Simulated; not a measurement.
## What CSeS (built on the sites of a database entry of CSO) distorts into

Aim: this structure of CSeS (built on the sites of a database entry of CSO) is to be tested for unstable modes, and one is followed downhill.

Program: an electronic-structure code. Level of theory: DFT PBEsol, scalar-relativistic, plane waves, PAW. Results are calculated unless marked as measured.

The structure was built from a prototype and need not be the compound's stable phase.

## Step 1: Starting point

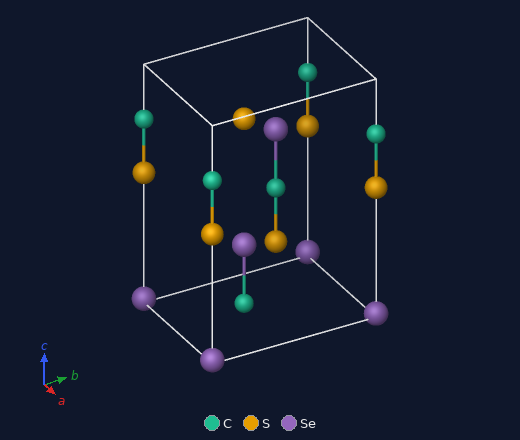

The cell as given, slightly off an axis (carbon teal, sulfur orange, selenium purple). This picture shows the conventional cell, with its axes. Bonds to atoms that aren't drawn are left out. Some periodic images of atoms are drawn too.

## Step 2: Response at finite wavevector

The cell comes from relaxations at this level that are not shown. Stability and thermal properties need the whole zone. Linear response on a 2×2×2 q mesh gives force constants as far as a supercell of that size would, and the tensors from the zone-centre run are typed in so that the long-range dipole term is interpolated apart.

File input.yaml:

```yaml
crystal:
  lattice:
    - [3.3296575095, 1.922377031, 2.3003501208]
    - [-3.3296575095, 1.922377031, 2.3003501208]
    - [0.0, -3.8447589472, 2.3003460382]
  atoms:
    - { symbol: C, position: [0.7698437678, 0.7698437678, 0.7698437678] }
    - { symbol: S, position: [0.5445756631, 0.5445756631, 0.5445756631] }
    - { symbol: Se, position: [1.0157805691, 1.0157805691, 1.0157805691] }
kpoints:
  mp_grid: { grid: [6, 6, 6] }
hamiltonian:
  xc: pbesol
scf:
  occupations: { method: fixed }
output:
  eigenvalues: true
phonons:
  method: dfpt
  qmesh: [2, 2, 2]
  temperatures: { t_max: 1000, t_step: 50 }
  qpath:
    path:
      - [[0.0, 0.0, 0.0], [0.5, 0.0, 0.0], [0.5, -0.5, 0.5], [0.40531491, -0.59468509, 0.40531491]]
      - [[0.40531491, 0.40531491, 0.40531491], [0.0, 0.0, 0.0], [0.5, -0.5, 0.0]]
    npoints: 10
  non_analytic_term:
    high_frequency_dielectric_tensor: [[2.5847, 0.0, 0.0], [0.0, 2.5847, 0.0], [0.0, 0.0, 5.6427]]
    born_effective_charges:
      - { species: C, tensor: [[-0.4545, 0.0, 0.0], [0.0, -0.4545, 0.0], [0.0, 0.0, 4.2509]] }
      - { species: S, tensor: [[0.2188, 0.0, 0.0], [0.0, 0.2188, 0.0], [0.0, 0.0, -2.4537]] }
      - { species: Se, tensor: [[0.2357, 0.0, 0.0], [0.0, 0.2357, 0.0], [0.0, 0.0, -1.7972]] }
    source: "zone-centre run at this cell"
```

Command:

```console
$ dft run input.yaml --threads 4 --pin off --max-ram 7168MiB --backend cpu --events-out ev --progress --plain --runs-dir out
```

Numbers of over 12 decimals in the logs are rounded to 6 here.

The program printed:

```text
Warning: phonons: the dynamical matrix that this run interpolates holds no multipole term above the dipole-dipole one, and a site of this crystal is no centre of inversion, so its interpolated transverse optical and acoustic branches and sound speeds can stay off near Gamma, and the density of states and the thermodynamics with them. What a run solves at a wave vector of phonons.qpoints, Gamma apart, where the deck admits one, is free of this, and under fd what a larger phonons.supercell samples
Engine: dft, aarch64-unknown-linux-gnu
Pseudopotentials: kind: paw
Pseudopotential: C, paw, valence charge 4, recommended cutoff 420 eV (normal), C.paw
Pseudopotential: S, paw, valence charge 6, recommended cutoff 420 eV (normal), S.paw
Pseudopotential: Se, paw, valence charge 16, recommended cutoff 420 eV (normal), Se.paw
Functional definition: PBEsol
  exchange = pbesol_x
  correlation = pbesol_c
Crystal: 3 atoms, lattice volume = 88.345 Å³
Basis set: ecut = 420 eV, 1723 PW (Γ), exchange–correlation on 60×60×60 points (8 copies of the dense FFT grid, shifted against one another)
Bands: 17, of which v1, the nominal top of the filled ones, is band 13 counted from 1 (12 counted from 0)
Symmetry: 6 space group operations
k-points: 32 of 216 (time reversal used)
Non-local potential: C, projectors of the file, l = 0: 2, l = 1: 2, l = 2: 1
Non-local potential: S, projectors of the file, l = 0: 2, l = 1: 2, l = 2: 2
Non-local potential: Se, projectors of the file, l = 0: 2, l = 1: 2, l = 2: 3, l = 3: 1
PAW form: soft (Blöchl's): semilocal exchange-correlation on the pseudo side does not see the compensation charge
PAW frozen core: C, regenerated for the run's functional, and the local potential with it (the file was generated under x = pbe(κ = 0.804, μ = 0.219515), c = pbe(β = 0.066725))
PAW frozen core: S, regenerated for the run's functional, and the local potential with it (the file was generated under x = pbe(κ = 0.804, μ = 0.219515), c = pbe(β = 0.066725))
PAW frozen core: Se, regenerated for the run's functional, and the local potential with it (the file was generated under x = pbe(κ = 0.804, μ = 0.219515), c = pbe(β = 0.066725))
PAW one-centre angular grid: C, 110 points (default); XC on 64 Gauss nodes
PAW one-centre angular grid: S, 110 points (default); XC on 64 Gauss nodes
PAW one-centre angular grid: Se, 590 points (default); XC on 64 Gauss nodes
Initial density: superposition of atomic densities (neutral atoms: chi_scale 0, normalization atom), corrected by the library's trained network
Initial wavefunctions: pseudopotential atomic-orbital guess
Functional: x = pbesol(κ = 0.804, μ = 0.123457), c = pbesol(β = 0.046)
SCF iter   1: F=—  HF=-6553.984163 eV  |F-HF|=—  |Δ(HF+E_count)|=         —  Δρ=4.12e-3  dr2=2.63e-2  ethr=1.77e-3  ⟨swp⟩=5.0  Hψ=2551  notcnv=0  defer=64
preconditioner: auto → Resta (q_TF=auto, 2.225 Å⁻¹)  ε∞=3.2  [insulator: Δε(μ)=2.567 eV  Ē_g=10.564 eV  n_scr=18 (ndim 8)  ℏωp=15.8 eV  f_vac=0.131  ε∞_Penn≈3.2]
SCF iter   2: F=—  HF=-6553.978682 eV  |F-HF|=—  |Δ(HF+E_count)|=   5.48e-3  Δρ=1.84e-3  dr2=3.98e-3  ethr=1.01e-4  ⟨swp⟩=2.0  Hψ=1026  notcnv=0  defer=64
SCF iter   3: F=—  HF=-6553.978589 eV  |F-HF|=—  |Δ(HF+E_count)|=   9.22e-5  Δρ=7.94e-4  dr2=6.88e-4  ethr=1.53e-5  ⟨swp⟩=2.0  Hψ=832  notcnv=0  defer=64
SCF iter   4: F=—  HF=-6553.978999 eV  |F-HF|=—  |Δ(HF+E_count)|=   4.10e-4  Δρ=2.01e-4  dr2=7.08e-5  ethr=2.65e-6  ⟨swp⟩=2.3  Hψ=797  notcnv=0  defer=64
SCF iter   5: F=—  HF=-6553.979045 eV  |F-HF|=—  |Δ(HF+E_count)|=   4.55e-5  Δρ=7.13e-5  dr2=5.28e-6  ethr=2.72e-7  ⟨swp⟩=2.0  Hψ=760  notcnv=0  defer=58
SCF iter   6: F=—  HF=-6553.979055 eV  |F-HF|=—  |Δ(HF+E_count)|=   1.03e-5  Δρ=2.83e-5  dr2=1.44e-6  ethr=2.03e-8  ⟨swp⟩=2.1  Hψ=825  notcnv=0
SCF iter   7: F=—  HF=-6553.979056 eV  |F-HF|=—  |Δ(HF+E_count)|=   1.30e-6  Δρ=9.64e-6  dr2=1.10e-7  ethr=5.54e-9  ⟨swp⟩=2.9  Hψ=965  notcnv=0
SCF iter   8: F=—  HF=-6553.979056 eV  |F-HF|=—  |Δ(HF+E_count)|=   8.18e-8  Δρ=3.61e-6  dr2=1.87e-8  ethr=4.22e-10  ⟨swp⟩=2.2  Hψ=800  notcnv=0
SCF iter   9: F=—  HF=-6553.979057 eV  |F-HF|=—  |Δ(HF+E_count)|=   9.19e-9  Δρ=1.41e-6  dr2=2.73e-9  ethr=7.18e-11  ⟨swp⟩=2.0  Hψ=720  notcnv=0
SCF iter  10: F=—  HF=-6553.979057 eV  |F-HF|=—  |Δ(HF+E_count)|=   1.15e-9  Δρ=1.36e-7  dr2=1.79e-11  ethr=1.05e-11  ⟨swp⟩=2.0  Hψ=730  notcnv=0
SCF iter  11: F=-6553.979057 eV  HF=-6553.979057 eV  |F-HF|=0.00e0  |Δ(HF+E_count)|=  4.91e-11  Δρ=3.88e-8  dr2=1.90e-12  ethr=1.00e-12  ⟨swp⟩=7.8  Hψ=3174  notcnv=0
SCF 1 converged in 11 iterations: F = -6553.979057 eV  dr2 = 1.90e-12
  greatest PAW one-centre occupation: 1.000 electrons in one spin orbital (limit 2), on the Se atom at site 2 (counted from 0), in its partial waves of l = 2
NSCF: frozen V_eff on 32 k-points
NSCF: frozen V_eff on 68 k-points
DFPT response loops at q = (0, 0, 0) (fractional): preconditioner auto → none (the input reference at scf.mixing.eps_inf says where Resta's filter doesn't serve); β = 0.50; Broyden in place of MSR1
NSCF: frozen V_eff on 136 k-points
DFPT response loops at q = (0, 0, -0.5) (fractional): preconditioner auto → Resta (q_TF=auto, 2.225 Å⁻¹)  ε∞=4.9 (no band partly filled); β = 1.00, the filter's whole step (`scf.mixing.beta` (0.50) is not read by the response loops at its default; to damp them type it under 1.00, their step now; it binds the ground state too); Broyden in place of MSR1
NSCF: frozen V_eff on 224 k-points
DFPT response loops at q = (0, -0.5, -0.5) (fractional): mixed as the last ones told, above
NSCF: frozen V_eff on 136 k-points
DFPT response loops at q = (-0.5, -0.5, -0.5) (fractional): mixed as the last ones told, above
SCF converged after 11 iterations
Free energy (F): -6553.979057 eV
Harris-Foulkes:  -6553.979057 eV  (|F-HF|=0.00e0)
Internal energy: -6553.979057 eV  (E = F + TS)
E sigma→0 (E₀):  -6553.979057 eV
Fermi energy:    1.321326 eV
--- Per-component energies (eV) ---
  E_band       = -529.711768
  E_kinetic    = 307.385628
  E_local      = -3538.089658  (includes V_loc(G=0)·N_el)
  E_nonlocal   = -535.063458
  E_hartree    = 1634.215261
  E_xc         = -242.603502
  E_vxc        = -238.514465  (∫ρ·V_xc dr)
  E_paw        = -2547.257321  (= ΣΔE_a)
  E_vpaw       = 206.140246  (= ΣTr[D̂ρ^β])
  E_aug_tail   = -0.000581  (compensation charges beyond the density's cutoff)
  E_ewald      = -1633.656925
  E_core_change = 1.091500  (= ΣΔE_core)
  E_smearing   = -0.000000  (= −TS)
  E_closure    = 0.000000  (closes the sum)
  Σ components = -6553.979057   (vs F -6553.979057, Δ=0.00e0)
--- Band table (eV; the first three rows and the last of 32) ---
  k-point 0: bands = [... 9 lower, -1.5392, -1.5392, 0.3450, 0.3450, 4.1786, 4.1786, 5.8255, 7.1170]
  k-point 1: bands = [... 9 lower, -1.7454, -1.5570, 0.4079, 0.4486, 4.1141, 4.2526, 6.3070, 7.3615]
  k-point 2: bands = [... 9 lower, -2.0320, -1.5886, 0.3948, 0.6688, 3.9566, 4.5905, 7.3294, 7.9227]
  k-point 31: bands = [... 9 lower, -2.4134, -2.4134, 0.2639, 0.2639, 5.0705, 5.0705, 7.1519, 8.7905]
--- Phonons (Γ-DFPT): 6 representative perturbations + reference (Σ response iterations 20) ---
  ASR residual: 6.269e-5 → 0.000e0 eV/Å²; symmetrization residual: 1.439e-6 eV/Å²
  ASR residual per site (eV/Å²): 6.27e-5 3.63e-5 2.85e-5
  Γ frequencies (cm⁻¹): 0.00 0.00 0.00 43.14 43.14 333.74 333.74 513.00 1408.52
--- Phonons (arbitrary-q DFPT): 4 irreducible q on the 2×2×2 mesh ---
  q = [0.0000, 0.0000, 0.0000] (star 1, of the zone-centre solve; hermiticity 3.80e-8, symmetrization 1.92e-9): -0.00 -0.00 -0.00 43.14 43.14 333.74 333.74 513.00 1408.52
  q = [0.0000, 0.0000, -0.5000] (star 3, 9 solved perturbations on 68 of 216 k-point pairs; hermiticity 3.43e-8, symmetrization 9.42e-13): 0.41 24.37 29.98 42.66 48.84 328.74 330.13 511.51 1445.88
  q = [0.0000, -0.5000, -0.5000] (star 3, 6 solved perturbations on 112 of 216 k-point pairs; hermiticity 3.78e-8, symmetrization 1.48e-9): -25.88 -2.35 27.44 38.73 51.47 335.34 338.80 512.21 1444.59
  q = [-0.5000, -0.5000, -0.5000] (star 1, 6 solved perturbations on 68 of 216 k-point pairs; hermiticity 1.14e-7, symmetrization 1.45e-9): 2.23 2.23 24.99 47.64 47.64 329.17 329.17 510.32 1428.53
  sum rule: each row above includes the acoustic sum rule's correction from the zone centre's row sums; it moved no ω² by more than (1.19 cm⁻¹)²
  mesh force constants: q→R imaginary residual 0.00e0; ASR residual 6.269e-5 → 0.000e0 eV/Å²; symmetrization residual 5.684e-14 eV/Å²
  interpolated dispersion: 53 rows × 9 modes
  density of states and harmonic sums: on the 14×14×14 q-mesh, interpolated from the force constants of a 2×2×2 supercell (with the dipole–dipole term of supplied tensors)
  largest difference from the sums on the solved wave vectors: F 1.71e-1 eV, S 1.84e-4 and C_V 1.31e-5 eV/K
  zero-point energy: 0.170214 eV/cell   skipped modes (ω ≤ 0): 374, of them read as no rigid motion or as one in doubt: 371 (1.275e0 modes/cell left out, lowest -25.88 cm⁻¹)   left out of the sums: 1.42e-1 of the cell's modes: C_V's classical limit lies that fraction below 3 k_B per atom; for a crystal, a wire or a layer, F and S can be off by more, and a phonons.interpolated_qmesh denser along its periods is the remedy for the sampling
```

The job ended after 73 s (4 threads of Arm Neoverse V1, shared host; peak memory 0.66 GiB; 4.7 min of CPU time).

Reading the cycles: dr2 is the Hartree energy of the density residual (eV), the measure of convergence; HF is the Harris–Foulkes estimate of the energy, which meets the free energy F at convergence.

This step gave:

```yaml
gap_on_the_k_mesh: 2.540 eV
volume_per_atom: 29.45 Å³
sum_rule_residual_before_enforcement: 6.27e-5 eV/Å²
lowest_frequency_on_the_path: -25.88 cm⁻¹
point_group: 3m
highest_frequency_on_the_path_or_at_a_solved_wavevector: 1468 cm⁻¹
highest_optical_mode_at_the_zone_centre_no_lo_to_term: 1409 cm⁻¹
lowest_optical_zone_centre_mode: 43.14 cm⁻¹
lowest_mode_on_the_q_mesh_acoustic_modes_at_gamma_apart: -25.88 cm⁻¹
```

Frequencies (cm⁻¹) solved at each irreducible wavevector; negative means imaginary. Frequencies by wavevector, by row:

```csv
q in reciprocal lattice units,star,mode 1,mode 2,mode 3,mode 4,mode 5,mode 6,mode 7,mode 8,mode 9
0 0 0,1,0,0,0,43.1,43.1,333.7,333.7,513,1408
0 0 -0.5,3,0.4,24.4,30,42.7,48.8,328.7,330.1,511.5,1446
0 -0.5 -0.5,3,-25.9,-2.4,27.4,38.7,51.5,335.3,338.8,512.2,1445
-0.5 -0.5 -0.5,1,2.2,2.2,25,47.6,47.6,329.2,329.2,510.3,1428
```

Interpolated from a 2×2×2 q mesh, rough between the solved points, with the LO-TO term (at Γ the limit along the path; where Γ stands inside the path, tables give the limit on arrival). The phonon branches at the labelled points (cm⁻¹):

| point | branch 1 | branch 2 | branch 3 | branch 4 | branch 5 | branch 6 | branch 7 | branch 8 | branch 9 |
| --- | --- | --- | --- | --- | --- | --- | --- | --- | --- |
| Γ | 0 | 0 | 0 | 43 | 43 | 334 | 336 | 513 | 1445 |
| L | 0 | 24 | 30 | 43 | 49 | 329 | 330 | 512 | 1446 |
| T | 2 | 2 | 25 | 48 | 48 | 329 | 329 | 510 | 1428 |
| P0 | -16 | -16 | 17 | 48 | 48 | 334 | 334 | 511 | 1438 |
| jump to P2 | -16 | -16 | 17 | 48 | 48 | 334 | 334 | 511 | 1438 |
| Γ | 0 | 0 | 0 | 43 | 43 | 334 | 334 | 513 | 1468 |
| F | -26 | -2 | 27 | 39 | 52 | 335 | 339 | 512 | 1445 |

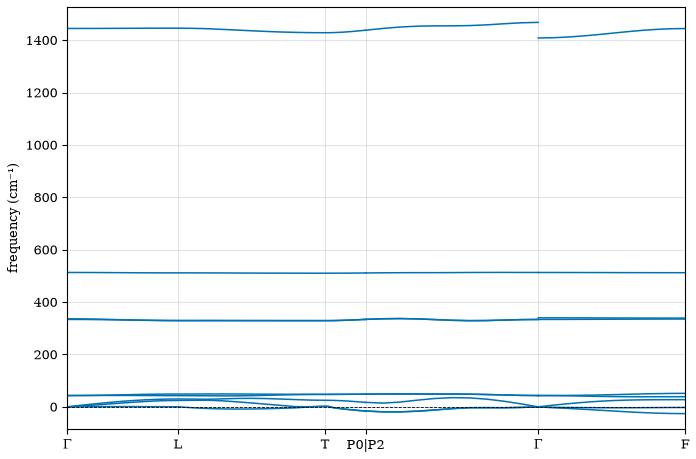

Phonon branches along the path.

Symmetry leaves 4 wavevectors to solve. The lowest mode among them, the acoustic zeros apart, lies at q = (0, -0.5, -0.5) and is imaginary, 25.9i cm⁻¹, so the energy falls along it.

## Step 3: The mode frozen in, largest atomic shift 0 Å

The mode followed lies at q = (0, -0.5, -0.5) with frequency 25.9i cm⁻¹, the softest among the wavevectors solved. At small amplitude the distorted cell has space group no. 7 by a symmetry search on the positions. The undistorted cell that holds it gives the zero of energy on the same k mesh.

System of this step: CSeS (built on the sites of a database entry of CSO). The structure is trigonal, space group R3m (No. 160). The conventional cell has a = 6.659 Å, b = 6.659 Å, c = 6.901 Å, α = 90.00°, β = 90.00°, γ = 120.00°. Nearest to C lie 1 S at 1.55 Å and 1 Se at 1.70 Å. Nearest to S lie 1 C at 1.55 Å. Nearest to Se lie 1 C at 1.70 Å. Farther neighbours and most contacts between anions are not listed.

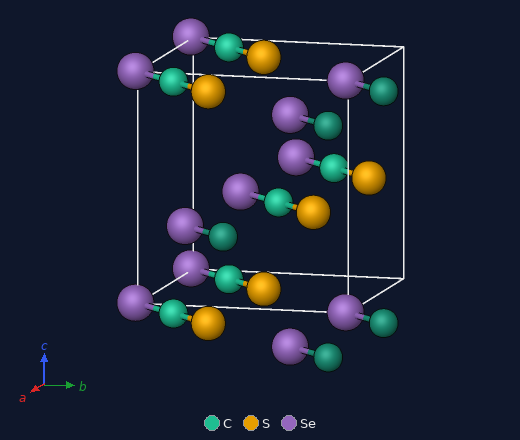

The cell of this step (carbon teal, sulfur orange, selenium purple). 2×1×1 cells are drawn. Some periodic images of atoms are drawn too.

File input.yaml:

```yaml
crystal:
  lattice:
    - [-3.3296575095, -1.922377031, -2.3003501208]
    - [3.3296575095, 1.9223819162, -4.600696159]
    - [3.3296575095, -5.7671359782, -4.0825e-06]
  atoms:
    - { symbol: C, position: [0.2301562322, 0.7301562322, 0.5] }
    - { symbol: C, position: [0.2301562322, 0.2301562322, 1.0] }
    - { symbol: S, position: [0.4554243369, 0.9554243369, 0.5] }
    - { symbol: S, position: [0.4554243369, 0.4554243369, 1.0] }
    - { symbol: Se, position: [0.9842194309, 0.4842194309, 0.5] }
    - { symbol: Se, position: [0.9842194309, 0.9842194309, 1.0] }
kpoints:
  mp_grid: { grid: [6, 4, 4] }
hamiltonian:
  xc: pbesol
scf:
  occupations: { method: gaussian, width: 0.02 }
output:
  forces: true
  stress: true
  eigenvalues: true
```

The program printed:

```text
[...]
Crystal: 6 atoms, lattice volume = 176.691 Å³
Basis set: ecut = 420 eV, 3433 PW (Γ), exchange–correlation on 60×90×90 points (8 copies of the dense FFT grid, shifted against one another)
Bands: 32, of which v1, the nominal top of the filled ones, is band 26 counted from 1 (25 counted from 0)
Symmetry: 4 space group operations
[...]
k-points: 42 of 96 (time reversal used)
[...]
k-point 0: bands = [... 22 lower, 0.3450, 0.3451, 0.4878, 1.3214, 4.0401, 4.1387, 4.1787, 4.1787, ... 1 higher]
  k-point 1: bands = [... 22 lower, 0.3691, 0.4554, 0.4749, 1.1555, 4.0154, 4.0163, 4.1847, 4.1931, ... 1 higher]
  k-point 2: bands = [... 22 lower, 0.4041, 0.4041, 0.7995, 0.7995, 3.9571, 3.9571, 4.2155, 4.2155, ... 1 higher]
  k-point 41: bands = [... 22 lower, 0.4877, 0.4877, 1.3214, 1.3214, 4.0401, 4.0401, 4.1387, 4.1387, ... 1 higher]
[key lines of the parts left out:]
SCF converged after 8 iterations
Free energy (F): -13107.957941 eV
Fermi energy:    2.585861 eV
P = ⅓ Tr σ = -0.0000 GPa (-0.000 kbar)
```

Elapsed: 5.7 s, on 4 threads; peak memory 0.51 GiB; 22 s of CPU time.

Numbers from this step:

| Quantity | Value |
| --- | --- |
| pressure | -1.47e-5 GPa |
| gap on the k-mesh | 2.529 eV |
| energy from the undistorted cell | 0 meV/atom |

At this level the gap is 2.53 eV on the k-mesh of the self-consistent run, which can miss the band edges.

## Step 4: The mode frozen in, largest atomic shift 0.14 Å

The atoms are moved along the unstable eigenvector, the largest shift by 0.14 Å, with the cell fixed.

File input.yaml:

```yaml
crystal:
  lattice:
    - [-3.3296575095, -1.922377031, -2.3003501208]
    - [3.3296575095, 1.9223819162, -4.600696159]
    - [3.3296575095, -5.7671359782, -4.0825e-06]
  atoms:
    - { symbol: C, position: [0.2301562322, 0.7301562322, 0.4972691478] }
    - { symbol: C, position: [0.2301562322, 0.2301562322, 1.0027308522] }
    - { symbol: S, position: [0.4554243369, 0.9554243369, 0.4789768167] }
    - { symbol: S, position: [0.4554243369, 0.4554243369, 1.0210231833] }
    - { symbol: Se, position: [0.9842194309, 0.4842194309, 0.5168004655] }
    - { symbol: Se, position: [0.9842194309, 0.9842194309, 0.9831995345] }
kpoints:
  mp_grid: { grid: [6, 4, 4] }
hamiltonian:
  xc: pbesol
scf:
  occupations: { method: gaussian, width: 0.02 }
output:
  forces: true
  stress: true
  eigenvalues: true
  write_density: true
  write_potential: true
  elf: true
  volumetric_format: npy
```

The program printed:

```text
[...]
Crystal: 6 atoms, lattice volume = 176.691 Å³
Basis set: ecut = 420 eV, 3433 PW (Γ), exchange–correlation on 60×90×90 points (8 copies of the dense FFT grid, shifted against one another)
Bands: 32, of which v1, the nominal top of the filled ones, is band 26 counted from 1 (25 counted from 0)
Symmetry: 2 space group operations
[...]
k-points: 42 of 96 (time reversal used)
[...]
k-point 0: bands = [... 22 lower, 0.3125, 0.3556, 0.5067, 1.2963, 4.0577, 4.0959, 4.1564, 4.2111, ... 2 higher]
  k-point 1: bands = [... 22 lower, 0.3790, 0.4080, 0.5087, 1.1323, 4.0132, 4.0305, 4.1708, 4.1833, ... 2 higher]
  k-point 2: bands = [... 22 lower, 0.4000, 0.4174, 0.7446, 0.8203, 3.9615, 3.9666, 4.1947, 4.2127, ... 2 higher]
  k-point 41: bands = [... 22 lower, 0.4826, 0.4826, 1.2993, 1.2993, 4.0186, 4.0186, 4.1649, 4.1649, ... 2 higher]
[key lines of the parts left out:]
SCF converged after 8 iterations
Free energy (F): -13107.959648 eV
Fermi energy:    2.552338 eV
P = ⅓ Tr σ = -0.4265 GPa (-4.265 kbar)
```

The job ended after 7.7 s (4 threads; peak memory 0.55 GiB).

Numbers from this step:

```yaml
pressure: -0.4265 GPa
gap_on_the_k_mesh: 2.506 eV
energy_from_the_undistorted_cell: -0.285 meV/atom
```

The energy, extrapolated to zero smearing, is -0.28 meV/atom against the undistorted cell.

The run ends at a pressure of -0.43 GPa, with forces up to 0.24 eV/Å.

## Step 5: Energy along the mode, all amplitudes (two of the runs are shown above)

An imaginary frequency means negative curvature, so the energy should fall and then rise again as anharmonic terms take over.

This step gave:

```yaml
depth_at_the_lowest_point_sampled: 0.285 meV/atom
largest_atomic_shift_at_that_point: 0.14 Å
```

Table of energy from the parent by largest atomic shift:

```csv
largest atomic shift (Å),energy from the parent (meV/atom)
0.000,0
0.040,-0.052
0.080,-0.177
0.140,-0.285
0.220,0.647
0.320,6.47
```

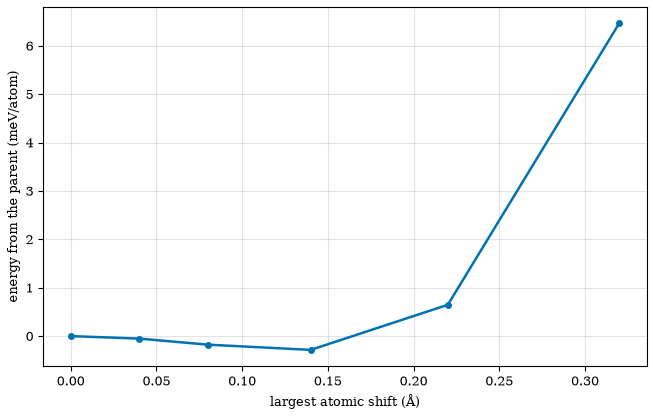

Energy from the parent against largest atomic shift.

Displacement at unit largest shift by atom:

| atom | x (Å) | y (Å) | z (Å) | size |
| --- | --- | --- | --- | --- |
| C1 | -0.065 | 0.112 | 0.000 | 0.129 |
| C2 | 0.065 | -0.112 | 0.000 | 0.129 |
| S3 | -0.500 | 0.866 | 0.000 | 1.000 |
| S4 | 0.500 | -0.866 | 0.000 | 1.000 |
| Se5 | 0.400 | -0.692 | 0.000 | 0.799 |
| Se6 | -0.400 | 0.692 | 0.000 | 0.799 |

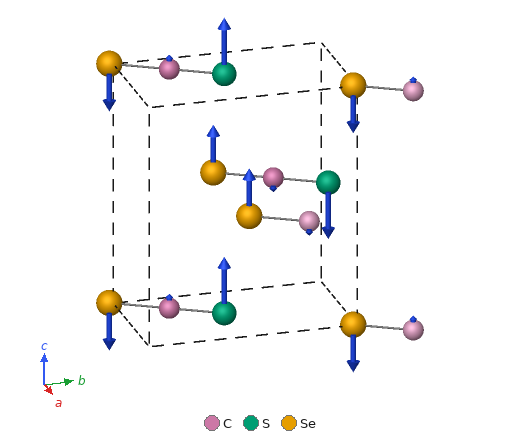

Displacement at unit largest shift as arrows, the longest 1.000 Å. Some periodic images of atoms are drawn too.

The lowest of the steps tried is at 0.14 Å, 0.285 meV/atom below the parent; the bottom of the well need not coincide with a step.

[end of part 1 of 4]

[Logs are printed without paths, hosts, clocks, repeated set-up lines and the standing remarks that a program may print on its own settings, such as how far it seeks lower states.]

[Hosts, paths, dates, database ids (printed as entryN), source tags and the programs' standing remarks are cut or masked in the printed files.]
